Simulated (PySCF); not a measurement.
Excited-state calculation of C2H12BNSi2

C2H12BNSi2, SMILES CB(C)N[SiH2][SiH3], computed with TDDFT PBE0/def2-SVPD, vertical, gas phase, core orbitals frozen in the response (PySCF 2.14.0).

The geometry comes from this level: GFN2-xTB.

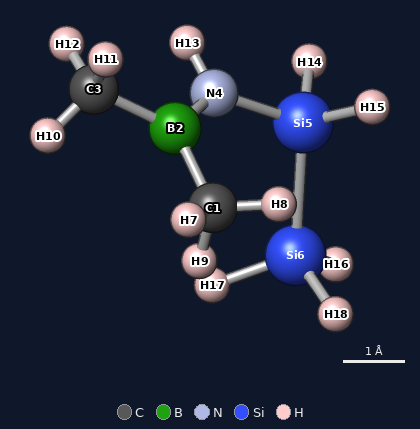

**Figure 1.** The structure (ball-and-stick view, seen at a tilt; atoms are numbered from 1 in the order of the input).

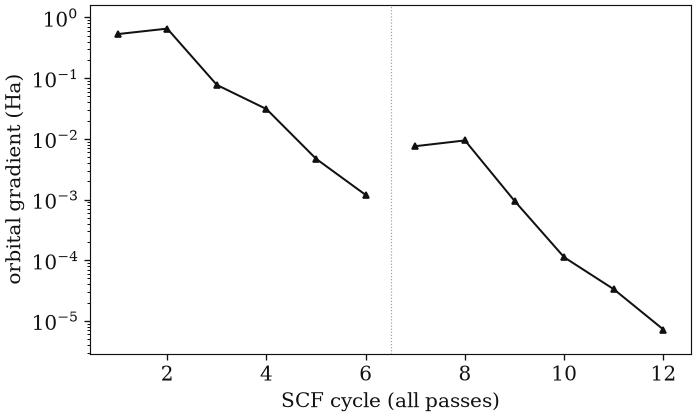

**Figure 2.** Convergence of the self-consistent field: orbital gradient against the SCF cycle. The dotted line marks the change from a coarse to the final integration grid. The first 6 cycles use a coarse grid, the final grid takes over at cycle 7, and the field converges after 12 cycles in all.

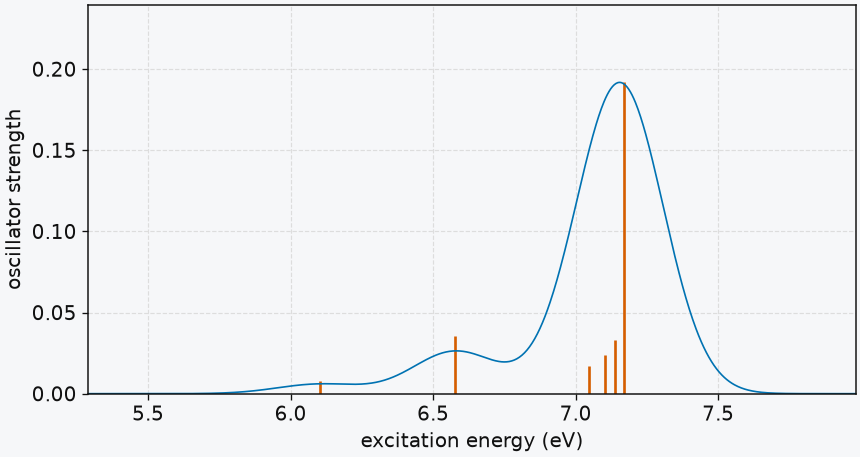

**Figure 3.** Computed excitations as sticks (degenerate states added up, dark ones marked on the axis), with a Gaussian envelope of 0.35 eV full width at half maximum, scaled to the tallest. Of the 6 states the lowest lies at 6.10 eV (f = 0.008); the strongest line is at 7.17 eV, or 173 nm (f = 0.192).

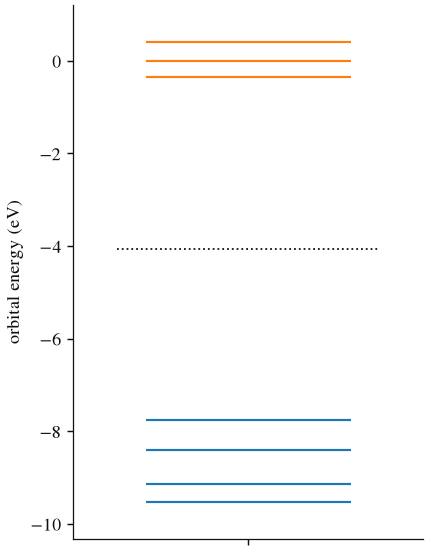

**Figure 4.** Orbital energies near the frontier; the dotted line parts filled from empty levels, and levels within 0.02 eV of each other stand side by side. Highest filled −7.76 eV, lowest empty −0.36 eV, 7.40 eV apart.

The input that produced these results follows, with the program's output.

The input:
```
{"job": {"kind": "uv", "xc": "PBE0", "basis": "def2-SVPD", "nstates": 6, "ntriplets": 2}, "charge": 0, "multiplicity": 1}
C     -0.846423    -1.282085     0.279337
B     -1.171361     0.166667    -0.279582
C     -2.614490     0.506141    -0.848605
N     -0.169371     1.147007    -0.273728
Si     1.486557     1.060664     0.281306
Si     2.650483    -0.639264    -0.762439
H     -1.739876    -1.865761     0.487534
H     -0.252355    -1.247326     1.190351
H     -0.263338    -1.842871    -0.450612
H     -2.979686    -0.279074    -1.507819
H     -3.334190     0.578898    -0.033659
H     -2.655963     1.445061    -1.398162
H     -0.441751     2.048202    -0.638356
H      1.998219     2.409269    -0.018310
H      1.459461     0.950340     1.751498
H      4.040590    -0.246266    -1.025837
H      2.093463    -1.033560    -2.062771
H      2.731270    -1.869724     0.033438
```

The first line tells a small driver script what to run in PySCF; the rest is the geometry in Å.

Run as:
```bash
OMP_NUM_THREADS=1 python <driver script> task.json out
```

What the program printed:
```
coarse grid: 15008 points
cycle   1  E = -741.1933731687  dE =  1.670e-01  |g| = 5.323e-01  |ddm| = 6.654e+00
cycle   2  E = -741.1572968313  dE =  3.608e-02  |g| = 6.556e-01  |ddm| = 1.609e+00
cycle   3  E = -741.2652451314  dE = -1.079e-01  |g| = 7.736e-02  |ddm| = 8.826e-01
cycle   4  E = -741.2664974991  dE = -1.252e-03  |g| = 3.095e-02  |ddm| = 1.309e-01
cycle   5  E = -741.2667263010  dE = -2.288e-04  |g| = 4.688e-03  |ddm| = 5.124e-02
cycle   6  E = -741.2667332149  dE = -6.914e-06  |g| = 1.189e-03  |ddm| = 1.333e-02
final grid: 132936 points
cycle   7  E = -741.3547451677  dE = -2.905e-05  |g| = 7.570e-03  |ddm| = 1.318e-01
cycle   8  E = -741.3547375936  dE =  7.574e-06  |g| = 9.417e-03  |ddm| = 2.338e-02
cycle   9  E = -741.3547597012  dE = -2.211e-05  |g| = 9.472e-04  |ddm| = 1.203e-02
cycle  10  E = -741.3547599103  dE = -2.091e-07  |g| = 1.117e-04  |ddm| = 1.164e-03
cycle  11  E = -741.3547599131  dE = -2.864e-09  |g| = 3.322e-05  |ddm| = 4.316e-04
cycle  12  E = -741.3547599135  dE = -3.622e-10  |g| = 7.194e-06  |ddm| = 1.021e-04
converged SCF energy = -741.3547599135

Static polarisability (au): isotropic 103.128, principal 87.902 102.388 119.093

Singlet excitations
state   eV       nm        f      main configurations
  1   6.1025    203.2   0.00801   H->L 0.98
  2   6.5778    188.5   0.03530   H->L+1 0.97
  3   7.0455    176.0   0.01709   H-1->L 0.83
  4   7.1045    174.5   0.02361   H-1->L+1 0.44, H->L+2 0.22, H-1->L 0.12
  5   7.1368    173.7   0.03317   H->L+2 0.67, H-1->L+1 0.19
  6   7.1707    172.9   0.19178   H->L+3 0.92

Triplet excitations (Tamm-Dancoff, eV): 5.6045 5.8783
```

Results in brief:

| quantity | value |
| --- | --- |
| outcome | converged |
| total energy | −741.354760 hartree |
| HOMO | −7.76 eV |
| LUMO | −0.36 eV |
| dipole moment | 0.74 D |
| mean polarisability | 103.13 a.u. |
| lowest singlet excitation | 6.10 eV |
| hardware | 1 CPU thread, shared host |
| wall time | 45 s |
| peak memory | 0.91 GiB |

Hardware: one thread of Intel Xeon Platinum 8259CL. The machine was shared with other jobs.
